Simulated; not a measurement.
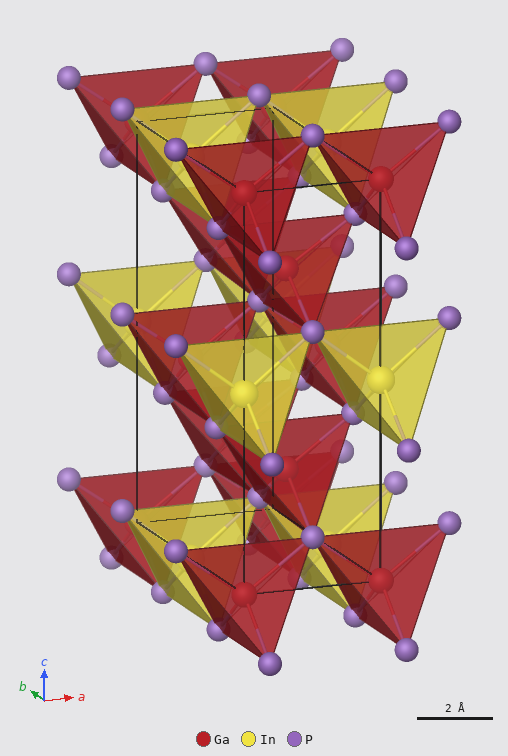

Drawn in the polyhedral manner and seen slightly off an axis. The edges of the conventional unit cell are marked. Some neighbours outside the box are added.

InGa₃P₄, space group Amm2 (No. 38), a = 3.93 Å, b = 7.88 Å, c = 11.15 Å, α = 90.00°, β = 90.00°, γ = 90.00°.

The calculation used an electronic-structure code, difference of finished runs, DFT, HSE06, plane waves, PAW, with a kinetic-energy cutoff of 420 eV.

**Is it conducting or gapped at this level?**

A semiconductor at this level, with a gap of 1.94 eV.

The cell started as a structure type filled with these elements by a generator (whether the compound takes this form wasn't checked). Earlier steps of the study may have refined or changed the cell and positions. It was run through an electronic-structure code as a DFT input.
